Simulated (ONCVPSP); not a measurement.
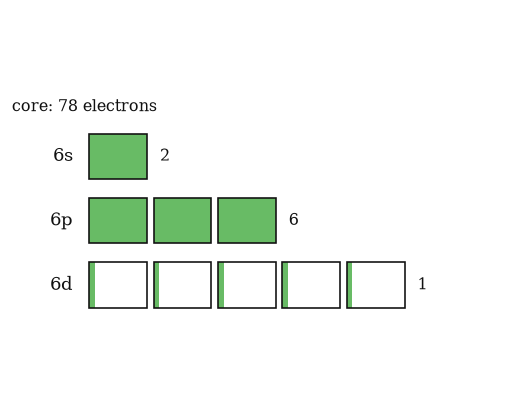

**Figure 1.** The valence shells of the reference configuration: a box for each of the 2l + 1 orbitals, shaded by the share of the shell that is filled, with the electron count at the right.

Pseudopotential generation: Th (part 1 of 2)

Thorium (Th, Z = 90), core [Xe] 4f14 5d10, reference valence 6s2 6p6 6d1 (an ion of charge +3), valence charge 12. Computed at this level: ONCV potential, PBEsol, scalar-relativistic, made with ONCVPSP 4.0.1.

Input file:
```
# ATOM AND REFERENCE CONFIGURATION
# atsym  z   nc   nv     iexc    psfile
  Th 90.00   13    3  -116133      upf
#
#   n    l    f
    1    0    2.00
    2    0    2.00
    2    1    6.00
    3    0    2.00
    3    1    6.00
    3    2   10.00
    4    0    2.00
    4    1    6.00
    4    2   10.00
    4    3   14.00
    5    0    2.00
    5    1    6.00
    5    2   10.00
    6    0    2.00
    6    1    6.00
    6    2    1.00
#
# PSEUDOPOTENTIAL AND OPTIMIZATION
# lmax
    3
#
#   l,   rc,      ep,       ncon, nbas, qcut
    0    2.60    0.00    3    8    3.50
    1    1.75    0.00    4    7    5.60
    2    3.15    0.00    4    9    5.40
    3    2.55    0.20    5   10    3.90
#
# LOCAL POTENTIAL
# lloc, lpopt,  rc(5),   dvloc0
    4    5    1.15    3.00
#
# VANDERBILT-KLEINMAN-BYLANDER PROJECTORs
# l, nproj, debl
    0    2    0.80
    1    2    1.50
    2    2    3.50
    3    3    1.00
#
# MODEL CORE CHARGE
# icmod, fcfact, rcfact
    1    0.20    0.00
#
# LOG DERIVATIVE ANALYSIS
# epsh1, epsh2, depsh
   -4.00    5.00    0.02
#
# OUTPUT GRID
# rlmax, drl
    6.00    0.01
#
# TEST CONFIGURATIONS
# ncnf
    4
# nvcnf
#   n    l    f
    4
    6    0    2.00
    6    1    6.00
    6    2    2.00
    7    0    2.00
#
    4
    6    0    2.00
    6    1    6.00
    6    2    2.00
    7    0    1.00
#
    3
    6    0    2.00
    6    1    6.00
    6    2    2.00
#
    3
    6    0    2.00
    6    1    6.00
    6    2    0.00
#
```

Command:
```bash
oncvpsp.x < Th.dat > Th.out
```

The program's output (extracts):
```
ONCVPSP  (Optimized Norm-Conservinng Vanderbilt PSeudopotential)
scalar-relativistic version 4.0.1

#   n    l    f        energy (Ha)
    1    0    2.00    -4.0442927E+03
    2    0    2.00    -7.5063747E+02
    2    1    6.00    -6.2805497E+02
    3    0    2.00    -1.8875445E+02
    3    1    6.00    -1.5454896E+02
    3    2   10.00    -1.2394304E+02
    4    0    2.00    -4.8069613E+01
    4    1    6.00    -3.6891103E+01
    4    2   10.00    -2.5326692E+01
    4    3   14.00    -1.2942338E+01
    5    0    2.00    -1.1241786E+01
    5    1    6.00    -7.8325148E+00
    5    2   10.00    -4.1696374E+00
    6    0    2.00    -2.5087323E+00
    6    1    6.00    -1.6635305E+00
    6    2    1.00    -8.3996406E-01

Reference configufation results
  iterations    21
  all-electron total energy (Ha)   -2.64396538D+04

Begin loop to  construct optimized pseudo wave functions
and semi-local pseudopoentials for all angular momenta

WARNING wellstate: moderately localized bound state found for n= 7 l=  0
WARNING scattering state with energy  0.05000000
WARNING will be used for the first projector

   Wellstate for l =  0  n =  9
     eigenvalue =   0.0500
     asymptotic potential =   0.5500
     half-point radius =  8.1394

Calculating optimized projector #   1

 for l=   0

    Fraction of norm inside rc  0.975204
    Optimizing pswf for qcut=   3.50 a_B^-1,  ecut=   6.14 Ha
    Residual kinetic energy error=  6.54D-05 Ha

    Energy error per electron        Cutoff
         Ha          eV             Ha
         0.01000     0.27211        2.12
         0.00100     0.02721        2.93
         0.00010     0.00272        5.71
         0.00001     0.00027       29.84

Calculating optimized projector #   2

 for l=   0

    Fraction of norm inside rc  0.078056
    Optimizing pswf for qcut=   3.50 a_B^-1,  ecut=   6.14 Ha
    Residual kinetic energy error=  5.03D-04 Ha

    Energy error per electron        Cutoff
         Ha          eV             Ha
         0.01000     0.27211        2.51
         0.00100     0.02721        5.26
         0.00010     0.00272       18.94
         0.00001     0.00027       42.64

WARNING wellstate: negative energy specified for n= 7 l=  1
WARNING scattering state with energy  0.25000000
WARNING will be used for the first projector

   Wellstate for l =  1  n =  8
     eigenvalue =   0.2500
     asymptotic potential =   0.7500
     half-point radius =  4.2701

Calculating optimized projector #   1

 for l=   1

    Fraction of norm inside rc  0.467505
    Optimizing pswf for qcut=   5.60 a_B^-1,  ecut=  15.70 Ha
    Residual kinetic energy error=  8.49D-05 Ha

    Energy error per electron        Cutoff
         Ha          eV             Ha
         0.01000     0.27211        9.97
         0.00100     0.02721       13.05
         0.00010     0.00272       15.91
         0.00001     0.00027       29.20

Calculating optimized projector #   2

 for l=   1

    Fraction of norm inside rc  0.052771
    Optimizing pswf for qcut=   5.60 a_B^-1,  ecut=  15.70 Ha
    Residual kinetic energy error=  5.17D-04 Ha

    Energy error per electron        Cutoff
         Ha          eV             Ha
         0.01000     0.27211        8.13
         0.00100     0.02721       12.24
         0.00010     0.00272       56.14
         0.00001     0.00027       67.75

   Wellstate for l =  2  n = 10
     eigenvalue =   2.6600
     asymptotic potential =   3.1600
     half-point radius =  5.3428

Calculating optimized projector #   1

 for l=   2

    Fraction of norm inside rc  0.772998
    Optimizing pswf for qcut=   5.40 a_B^-1,  ecut=  14.58 Ha
    Residual kinetic energy error=  2.47D-09 Ha

    Energy error per electron        Cutoff
         Ha          eV             Ha
         0.01000     0.27211        3.44
         0.00100     0.02721        4.61
         0.00010     0.00272        6.09
         0.00001     0.00027        9.82

Calculating optimized projector #   2

 for l=   2

    Fraction of norm inside rc  0.107112
    Optimizing pswf for qcut=   5.40 a_B^-1,  ecut=  14.58 Ha
    Residual kinetic energy error=  4.64D-06 Ha

    Energy error per electron        Cutoff
         Ha          eV             Ha
         0.01000     0.27211        5.60
         0.00100     0.02721        7.26
         0.00010     0.00272       11.16
         0.00001     0.00027       14.11

WARNING wellstate: localized bound state found for n= 5 l= 3
WARNING this state with energy -0.95304894
WARNING will be used for the first projector

   Wellstate for l =  3  n =  7
     eigenvalue =   0.0470
     asymptotic potential =   0.5470
     half-point radius =  7.3942

   Wellstate for l =  3  n =  8
     eigenvalue =   1.0470
     asymptotic potential =   1.5470
     half-point radius =  5.5015

Calculating optimized projector #   1

 for l=   3

    Fraction of norm inside rc  0.928080
    Optimizing pswf for qcut=   3.89 a_B^-1,  ecut=   7.58 Ha
    Residual kinetic energy error=  3.13D-01 Ha

    Energy error per electron        Cutoff
         Ha          eV             Ha
         0.01000     0.27211       57.18
         0.00100     0.02721       65.67
         0.00010     0.00272       71.32
         0.00001     0.00027       88.29

Calculating optimized projector #   2

 for l=   3

    Fraction of norm inside rc  0.089806
    Optimizing pswf for qcut=   3.89 a_B^-1,  ecut=   7.58 Ha
    Residual kinetic energy error=  1.21D-01 Ha

    Energy error per electron        Cutoff
         Ha          eV             Ha
         0.01000     0.27211       11.73
         0.00100     0.02721       28.31
         0.00010     0.00272       57.82
         0.00001     0.00027       70.92

Calculating optimized projector #   3

 for l=   3

    Fraction of norm inside rc  0.132226
    Optimizing pswf for qcut=   3.89 a_B^-1,  ecut=   7.58 Ha
    Residual kinetic energy error=  3.27D-01 Ha

    Energy error per electron        Cutoff
         Ha          eV             Ha
         0.01000     0.27211       14.19
         0.00100     0.02721       64.35
         0.00010     0.00272       92.82
         0.00001     0.00027      100.33

Construct Vanderbilt / Kleinmman-Bylander projectors

B matrix Hermiticity error, ll=   0
   1   2    1.9100E-04

  Orthonormal projector coefficients  1.2343E+01  1.5377E+00

B matrix Hermiticity error, ll=   1
   1   2   -1.6496E-04

  Orthonormal projector coefficients  1.0366E+01  1.5595E+00

B matrix Hermiticity error, ll=   2
   1   2   -1.3942E-04

  Orthonormal projector coefficients  6.4450E+00  6.6933E-01

B matrix Hermiticity error, ll=   3
   1   2   -8.7637E-05
   1   3    1.6803E-04
   2   3    4.1739E-05

  Orthonormal projector coefficients  5.9874E+01 -5.3718E+00 -3.9646E+00

Model core correction analysis
  based on d2Exc/dn_idn_j

d2excae - all-electron derivatives

   -2.376632D-02   -1.963800D-02   -8.774297D-03
   -1.963702D-02   -2.141119D-02   -1.518122D-02
   -8.763443D-03   -1.514999D-02   -2.056459D-02

d2excps - pseudofunction derivatives with no core correction

   -4.736046D-02   -2.334908D-02   -1.039755D-02
   -2.334777D-02   -2.575359D-02   -1.683407D-02
   -1.038723D-02   -1.680402D-02   -2.078302D-02

rms 2nd derivative error    8.258791E-03

Polynomial model core charge

d2excps - pseudofunction derivatives with core correction

   -2.053237D-02   -1.654921D-02   -8.619908D-03
   -1.654785D-02   -2.231584D-02   -1.600515D-02
   -8.609006D-03   -1.597396D-02   -2.062754D-02

rms 2nd derivative error    1.878824E-03

Pseudoatom total energy  -34.889596

Diagnostic tests using Vanderbilt-Kleinman-Bylander pseudopotentials
  1 or more projectors used as specified by nproj input data

   l    rcore       rmatch      e in        delta e   norm test  slope test

   0   2.6068702   2.6860204  -2.5087323   0.0000214   1.0002419   1.0002410
   0   2.6068702   2.6860204   0.0500000   0.0002024   1.0001125   1.0001125

   1   1.7565183   1.8098500  -1.6635305  -0.0000080   1.0000119   1.0000367
   1   1.7565183   1.8098500   0.2500000   0.0000065   1.0002331   1.0002331

   2   3.1568561   3.2527051  -0.8399641  -0.0000007   1.0000189   1.0000250
   2   3.1568561   3.2527051   2.6600359   0.0000077   1.0004736   1.0004736

   3   2.5605040   2.6382465  -0.9530489  -0.0000008   1.0001311   1.0001382
   3   2.5605040   2.6382465   0.0469510   0.0000126   1.0001812   1.0001812
   3   2.5605040   2.6382465   1.0469510   0.0000153   1.0002039   1.0002039

 Testing for bound ghosts
   n   l    E NL Schr. Eq   E Basis Diag.   E Cutoff

       0                       -5.138588     39.07  WARNING - GHOST(-)
   1   0       -2.508711       -2.508715     39.07

   2   1       -1.663539       -1.663221     71.70

   3   2       -0.839965       -0.839960     44.55

   4   3       -0.953050       -0.952984    113.12

 Testing for highly-localized positive-energy ghosts
       l    <radius>/rc     E Basis Diag.   E Cutoff

       1        0.294329       -1.081338     71.70  WARNING - GHOST(+)

       2        0.239517        2.881777     44.55  WARNING - GHOST(+)

       3        0.325944       57.802742    113.12  WARNING - GHOST(+)

       3        0.565579      118.920704    113.12  WARNING - GHOST(+)

Test configuration 0

   n   l     f        eae           eps        diff
   1   0  2.0000-4044.29274873
   2   0  2.0000 -750.63746680
   2   1  6.0000 -628.05497258
   3   0  2.0000 -188.75445440
   3   1  6.0000 -154.54895962
   3   2 10.0000 -123.94303685
   4   0  2.0000  -48.06961302
   4   1  6.0000  -36.89110331
   4   2 10.0000  -25.32669211
   4   3 14.0000  -12.94233770
   5   0  2.0000  -11.24178564
   5   1  6.0000   -7.83251484
   5   2 10.0000   -4.16963741
   6   0  2.0000   -2.50873230   -2.50871085    2.14D-05
   6   1  6.0000   -1.66353050   -1.66353853   -8.03D-06
   6   2  1.0000   -0.83996406   -0.83996481   -7.46D-07

    Total energies and differences
      AE_ref= -2.64396538D+04  AE_tst= -2.64396538D+04  dif=  0.00D+00
      PS_ref= -3.48895958D+01  PS_tst= -3.48895958D+01  dif=  7.11D-15
      PSP excitation error= -7.11D-15

Test configuration 1

   n   l     f        eae           eps        diff
   1   0  2.0000-4043.45462757
   2   0  2.0000 -749.79951678
   2   1  6.0000 -627.21707231
   3   0  2.0000 -187.91722871
   3   1  6.0000 -153.71177180
   3   2 10.0000 -123.10571625
   4   0  2.0000  -47.23340115
   4   1  6.0000  -36.05505643
   4   2 10.0000  -24.49074794
   4   3 14.0000  -12.10644432
   5   0  2.0000  -10.40862770
   5   1  6.0000   -7.00039851
   5   2 10.0000   -3.33938779
   6   0  2.0000   -1.68885195   -1.68270634    6.15D-03
   6   1  6.0000   -0.85806932   -0.85786863    2.01D-04
   6   2  2.0000   -0.11402577   -0.11415403   -1.28D-04
   7   0  2.0000   -0.16345139   -0.16360044   -1.49D-04

    Total energies and differences
      AE_ref= -2.64396538D+04  AE_tst= -2.64410482D+04  dif= -1.39D+00
      PS_ref= -3.48895958D+01  PS_tst= -3.62856448D+01  dif= -1.40D+00
      PSP excitation error=  1.58D-03

Test configuration 2

   n   l     f        eae           eps        diff
   1   0  2.0000-4043.67835733
   2   0  2.0000 -750.02241200
   2   1  6.0000 -627.43996843
   3   0  2.0000 -188.14020555
   3   1  6.0000 -153.93474940
   3   2 10.0000 -123.32863621
   4   0  2.0000  -47.45640830
   4   1  6.0000  -36.27804975
   4   2 10.0000  -24.71371584
   4   3 14.0000  -12.32941610
   5   0  2.0000  -10.63139687
   5   1  6.0000   -7.22305271
   5   2 10.0000   -3.56173409
   6   0  2.0000   -1.91049961   -1.90730581    3.19D-03
   6   1  6.0000   -1.07912492   -1.07912093    4.00D-06
   6   2  2.0000   -0.31908940   -0.31910682   -1.74D-05
   7   0  1.0000   -0.34929832   -0.34989994   -6.02D-04

    Total energies and differences
      AE_ref= -2.64396538D+04  AE_tst= -2.64407935D+04  dif= -1.14D+00
      PS_ref= -3.48895958D+01  PS_tst= -3.60305145D+01  dif= -1.14D+00
      PSP excitation error=  1.15D-03

Test configuration 3

   n   l     f        eae           eps        diff
   1   0  2.0000-4043.93598506
   2   0  2.0000 -750.27895290
   2   1  6.0000 -627.69650509
   3   0  2.0000 -188.39678286
   3   1  6.0000 -154.19132394
   3   2 10.0000 -123.58514972
   4   0  2.0000  -47.71292640
   4   1  6.0000  -36.53453403
   4   2 10.0000  -24.97015760
   4   3 14.0000  -12.58585816
   5   0  2.0000  -10.88731499
   5   1  6.0000   -7.47872304
   5   2 10.0000   -3.81683841
   6   0  2.0000   -2.16371921   -2.16497124   -1.25D-03
   6   1  6.0000   -1.33001293   -1.33039948   -3.87D-04
   6   2  2.0000   -0.54745499   -0.54738049    7.45D-05

    Total energies and differences
      AE_ref= -2.64396538D+04  AE_tst= -2.64403451D+04  dif= -6.91D-01
      PS_ref= -3.48895958D+01  PS_tst= -3.55808942D+01  dif= -6.91D-01
      PSP excitation error= -1.07D-06

Test configuration 4

   n   l     f        eae           eps        diff
   1   0  2.0000-4044.68956668
   2   0  2.0000 -751.03654702
   2   1  6.0000 -628.45400307
   3   0  2.0000 -189.15213738
   3   1  6.0000 -154.94658822
   3   2 10.0000 -124.34103632
   4   0  2.0000  -48.46569576
   4   1  6.0000  -37.28699155
   4   2 10.0000  -25.72250998
   4   3 14.0000  -13.33806633
   5   0  2.0000  -11.63420254
   5   1  6.0000   -8.22382750
   5   2 10.0000   -4.55922307
   6   0  2.0000   -2.88547188   -2.88450720    9.65D-04
   6   1  6.0000   -2.02487278   -2.02457825    2.95D-04

    Total energies and differences
      AE_ref= -2.64396538D+04  AE_tst= -2.64386570D+04  dif=  9.97D-01
      PS_ref= -3.48895958D+01  PS_tst= -3.38925788D+01  dif=  9.97D-01
      PSP excitation error= -2.86D-04
```

(Continued in part 2.) Outcome of the run: generated, with a ghost state.

Timing: the ONCVPSP run behind this took 5.7 s on one thread (processor not recorded).
